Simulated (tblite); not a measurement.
# C₆H₈O₂SSi: geometry relaxation (part 4 of 4)

The same run, continued: C₆H₈O₂SSi; GFN2-xTB geometry optimisation, gas phase (tblite 0.8.0). It belongs to a series of runs on one base structure; here: H on C replaced by 2-furyl.

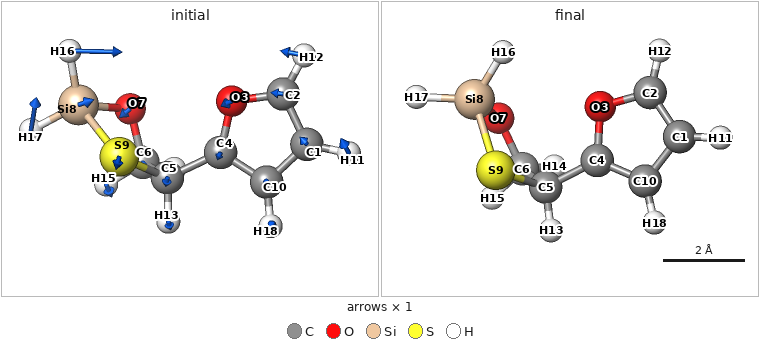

Before (left) and after (right) the relaxation, at one scale (ball-and-stick view, seen at a tilt). The blue arrows give the displacements, at true length. The largest move after the best rigid fit is that of H16, 1.34 Å. Largest moves by element: H 1.34 Å, Si 0.45 Å, O 0.38 Å, S 0.38 Å, C 0.33 Å. Among the contacts that change: O7–Si8 1.740 → 1.625 Å, O3–C4 1.311 → 1.349 Å, C1–C2 1.394 → 1.359 Å, C10–H18 1.102 → 1.070 Å. Among the angles that change: C6–O7–Si8 103.7° → 118.8°, O3–C2–H12 126.6° → 117.1°, O3–C4–C5 127.5° → 118.8°. After 78 geometry steps the energy has fallen by 0.812 eV. Largest force component: 2.3 eV/Å at the start, 0.008 eV/Å at the end. (Atoms are counted from 1 in the order of the input.)

This output came from the following input.

Input file
```
{"job": {"kind": "relax", "xc": "GFN2-xTB", "basis": "xTB"}, "charge": 0, "multiplicity": 1}
C      2.953400     0.472100    -0.070400
C      2.127400     1.446100     0.489000
O      0.883400     1.030700     0.385100
C      0.843700    -0.123800    -0.234700
C     -0.354500    -0.938200    -0.548600
C     -1.329900    -0.200800    -1.449900
O     -1.875400     0.849700    -0.755400
Si    -2.840000     0.076600     0.469100
S     -1.290800    -1.364200     0.946600
C      2.131700    -0.541800    -0.535000
H      4.038100     0.488100    -0.147300
H      2.470300     2.375400     0.964800
H     -0.128000    -1.881400    -1.059100
H     -0.748200     0.211400    -2.305100
H     -2.159200    -0.823500    -1.801800
H     -3.177400     0.949100     1.589900
H     -3.986300    -0.548400    -0.167200
H      2.433100    -1.470700    -1.046300
```

The first line tells a small driver script what to run in tblite; the rest is the geometry in Å.

Launched with:
```bash
OMP_NUM_THREADS=1 python <driver script> task.json out
```

Summary

```json
{"quantity": "outcome", "value": "converged"}
{"quantity": "total energy", "value": "−819.2653 eV"}
{"quantity": "hardware", "value": "1 CPU thread, shared host"}
{"quantity": "wall time", "value": "1.4 s"}
{"quantity": "peak memory", "value": "0.18 GiB"}
```

Hardware: one thread of Arm Neoverse N1. The machine was shared with other jobs.
